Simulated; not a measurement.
# Decaying states in the gap of KLuTeS, part 3 of 3

Aim: relax a made-up compound, KLuTeS, and see how good a tunnel barrier it would be. It is built by putting Te for part of the S in the KLuS2 structure of space group R-3m, with the volume rescaled by atomic radii. The parent structure comes from the Materials Project.

r2SCAN DFT, plane waves, PAW files (the session's first sound run).

So far, gap on the k-mesh (eV): 1.61 in steps 3, 4 and 5.

The structure was built from a prototype and need not be the compound's stable phase.

## 6. Complex bands at another level

This step: r2SCAN DFT, plane waves, norm-conserving files; complex bands by layer matching along the plane's normal.

The complex bands at that level, over its own gap, at (0, 0) and (-0.5, 0).

input.yaml reads:

```yaml
crystal:
  lattice:
    - [8.140391409, 0.0, 0.0]
    - [1.067154509, 4.029304164, 0.0]
    - [1.067154509, 1.873335033, 3.567339051]
  atoms:
    - { symbol: K, position: [0.9789666475, 0.0070111175, 0.0070111175] }
    - { symbol: Lu, position: [0.5266865597, 0.4911044801, 0.4911044801] }
    - { symbol: Te, position: [0.2950268197, 0.2349910601, 0.2349910601] }
    - { symbol: S, position: [0.6993199728, 0.7668933424, 0.7668933424] }
kpoints:
  mp_grid: { grid: [6, 6, 6] }
scf:
  occupations: { method: fixed }
hamiltonian:
  xc: r2scan
  pseudopotentials: { kind: nc }
output:
  eigenvalues: true
  transmission:
    leads: [[0, 0]]
    kpoints: [[0.0, 0.0], [-0.5, 0.0]]
    e_range: [-1.0, 2.61]
    de: 0.07
```

On the command line:

```sh
dft run input.yaml --threads 2 --pin off --max-ram 4096MiB --backend cpu --events-out ev --progress --plain --runs-dir out
```

Numbers of over 12 decimals in the logs are rounded to 6 here.

The log of the run:

```text
Engine: dft, aarch64-unknown-linux-gnu
Pseudopotentials: kind: nc
Pseudopotential: K, nc, valence charge 9, recommended cutoff 1240 eV (normal), K.nc.paw
Pseudopotential: Lu, nc, valence charge 25, recommended cutoff 1250 eV (normal), Lu.nc.paw
Pseudopotential: Te, nc, valence charge 16, recommended cutoff 1230 eV (normal), Te.nc.paw
Pseudopotential: S, nc, valence charge 6, recommended cutoff 770 eV (normal), S.nc.paw
Functional definition: r2SCAN
  parameter k0 = 0.174
  parameter k1 = 0.065
  parameter a1 = 4.9479
  exchange = r2scan_x(k0 = k0, k1 = k1, a1 = a1)
  correlation = r2scan_c
Error: memory limit exceeded: the `transmission` phase of `transmission` needs 4.34 GiB against the run's memory maximum of 4.00 GiB; largest carriers: transmission 3.99 GiB, unmodelled-tail allowance 0.30 GiB, source scf tables 0.05 GiB, source scf state 0.00 GiB; the layers of output.transmission grow with the square of the cell's cross-section: a lower cutoff or a narrower output.transmission.e_range takes less, and so, most of all in a narrow cell, does a wider de; where no e_range is typed, a fill by count is planned with a gap of 40 thermal energies
with nothing else changed it takes a maximum of at least 4.35 GiB, with nothing to spare, and 4.78 GiB leaves up to a tenth: --max-ram 4.78GiB where that set the maximum, else more of the term that did, and with no share typed, where 4.78 GiB is over 0.88 of the host's memory or its container's limit, a share of 0.88 or more that holds the maximum too (--max-ram-frac F), where one does; The budget is ten elevenths of [...]
`transmission` follows the SCF: where the deck gives it k-points, a mesh or a band count of its own, those are what to reduce (not on a resume, whose deck is fixed)
```

Wall time 0.2 s (2 threads of Arm Neoverse V2, shared host); peak memory 0.18 GiB.

The input was rejected at the start.

The program's message: “Error: memory limit exceeded: the `transmission` phase of `transmission` needs 4.34 GiB against the run's memory maximum of 4.00 GiB; largest carriers: transmission 3.99 GiB, unmodelled-tail allowance …”

## 7. The same cell, other settings

This step: r2SCAN DFT, plane waves, PAW files; complex bands by layer matching along the plane's normal; changed: kpoints.mp_grid.grid = [2, 2, 2], hamiltonian.pseudopotentials = {"kind": "paw", "source": "dft"}.

This run repeats an earlier one, its twin (the complex run, plane (101)), with three settings changed (kpoints.mp_grid.grid, hamiltonian.pseudopotentials.kind, hamiltonian.pseudopotentials.source; files written aside). It is meant to test whether the SCF mesh is converged and how much rests on the atomic datasets. Where the input is shown as a difference, that is against the step before, not the twin.

input.yaml, as its differences from that of step 6:

```diff
@@ -11,3 +11,3 @@
 kpoints:
-  mp_grid: { grid: [6, 6, 6] }
+  mp_grid: { grid: [2, 2, 2] }
 scf:
@@ -16,3 +16,3 @@
   xc: r2scan
-  pseudopotentials: { kind: nc }
+  pseudopotentials: { kind: paw, source: dft }
 output:
```

The log of the run:

```text
[...]
Crystal: 4 atoms, lattice volume = 117.009 Å³
Basis set: ecut = 680 eV, 4713 PW (Γ), exchange–correlation on 320×160×160 points (64 copies of the dense FFT grid, shifted against one another)
Bands: 34, of which v1, the nominal top of the filled ones, is band 28 counted from 1 (27 counted from 0)
Symmetry: 6 space group operations
[...]
k-points: 4 of 8
[...]
SCF iter   1: F=—  HF=-24209.755742 eV  |F-HF|=—  |Δ(HF+E_count)|=         —  Δρ=4.67e-2  dr2=2.35e0  dr2_τ=6.66e-2  ethr=3.10e-3  ⟨swp⟩=6.2  Hψ=552  notcnv=0  defer=11
[...]
SCF iter   9: F=-24209.293069 eV  HF=-24209.293069 eV  |F-HF|=1.78e-9  |Δ(HF+E_count)|=   1.02e-7  Δρ=4.01e-6  dr2=2.96e-8  dr2_τ=4.19e-9  ethr=1.79e-10  ⟨swp⟩=16.2  Hψ=1003  notcnv=0
SCF 1 converged in 9 iterations: F = -24209.293069 eV  dr2 = 2.96e-8
[...]
transmission: 8 of 16 steps passed
transmission: 16 of 16 steps passed
SCF converged after 9 iterations
Free energy (F): -24209.293069 eV
[...]
Internal energy: -24209.293069 eV  (E = F + TS)
E sigma→0 (E₀):  -24209.293069 eV
Fermi energy:    8.137178 eV
[...]
--- Band table (eV) ---
  k-point 0: bands = [... 24 lower, 5.3960, 7.0415, 8.1372, 8.1372, 10.7266, 10.9154, 10.9154, 11.0999, ... 2 higher]
  k-point 1: bands = [... 24 lower, 5.4255, 5.6682, 6.2973, 7.1161, 10.0187, 12.0272, 12.2396, 12.6049, ... 2 higher]
  k-point 2: bands = [... 24 lower, 5.4139, 5.7654, 6.5195, 7.1395, 9.6619, 11.7818, 12.3034, 12.5784, ... 2 higher]
  k-point 3: bands = [... 24 lower, 5.4168, 6.1559, 8.0473, 8.0473, 10.9599, 10.9599, 11.0511, 11.9322, ... 2 higher]
--- Transmission ---
  basis      : 465 plane waves across, 8 finite elements along
  points     : 2, as listed
[...]
channels       : 0.000000e0 a spin
[...]
slowest decay  : 0.1564 /Å at (0.0000, 0.0000)
```

Wall time 3.1 min (2 threads); peak memory 2.1 GiB.

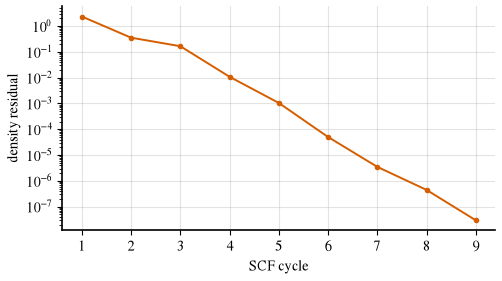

Residual by cycle in this run.

The run finished with changed settings (kpoints.mp_grid.grid = [2, 2, 2] and hamiltonian.pseudopotentials = {"kind": "paw", "source": "dft"}); it serves as a test.

The least decay constant is 0.156 Å⁻¹ against 0.163 Å⁻¹ in the twin: a change of -4 %, at 1.9 times the CPU time.

The two runs compared:

| quantity | this run | sound run | difference |
| --- | --- | --- | --- |
| Fermi energy (eV) | 8.1372 | 7.8415 | 0.296 |
| gap on the k-mesh (eV) | 1.5247 | 1.6058 | -0.0811 |
| level to which the leads are filled (eV from the Fermi level) | 0.76234 | 0.80289 | -0.0405 |
| decay constant at the filling level, zone centre (Å⁻¹) | 0.15637 | 0.16254 | -0.00617 |
| decay constant at the filling level, slowest listed point (Å⁻¹) | 0.1564 | 0.1625 | -0.00610 |

One result that differs is the level to which the leads are filled, 0.762 eV from the Fermi level against 0.803 eV from the Fermi level.

## 8. Results

```
band gap                                         : 1.61 eV
least decay constant at mid-gap, normal to (101) : 0.163 Å⁻¹
```

With r2SCAN, the slowest decay at the wavevectors tried is κ = 0.163 Å⁻¹, normal to (101). Through such a film the transmission near mid-gap falls as exp(−2κd), a factor of ten every 7.1 Å. A free electron under a barrier of half the gap would need a mass of 0.13 mₑ to decay at this rate. The compound is made up by substitution; its stability against other phases and against distortions of the cell's symmetry was not tested. r2SCAN still narrows gaps, if less than LDA and GGA do, while spin-orbit coupling, left out here, narrows them in compounds of heavy elements, so the error in κ can go either way.

[Logs are printed without paths, hosts, clocks, repeated set-up lines and the standing remarks that a program may print on its own settings, such as how far it seeks lower states.]

[Hosts, paths, dates, database ids (printed as entryN), source tags and the programs' standing remarks are cut or masked in the printed files.]

[New means built here by substitution; the compound itself may be known and measured.]
